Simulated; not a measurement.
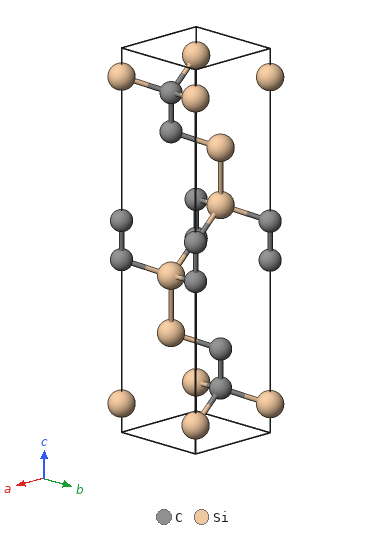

Ball-and-stick drawing of the structure, looking from a general direction. The outline marks the conventional unit cell.

SiC, space group R-3m (No. 166), a = 3.08 Å, b = 3.08 Å, c = 15.96 Å, α = 90.00°, β = 90.00°, γ = 120.00°.

Run with difference of finished runs, DFT, HSE06, plane waves, PAW and these settings: plane-wave cutoff 420 eV.

Question: Classify it as metallic or gapped, with the value.

Answer: A semiconductor at this level, with a gap of 1.26 eV.

Origin of the cell: a structure type filled with these elements by a generator (whether the compound takes this form wasn't checked). Earlier steps of the study may have refined or changed the cell and positions. It went into a calculation with the program.
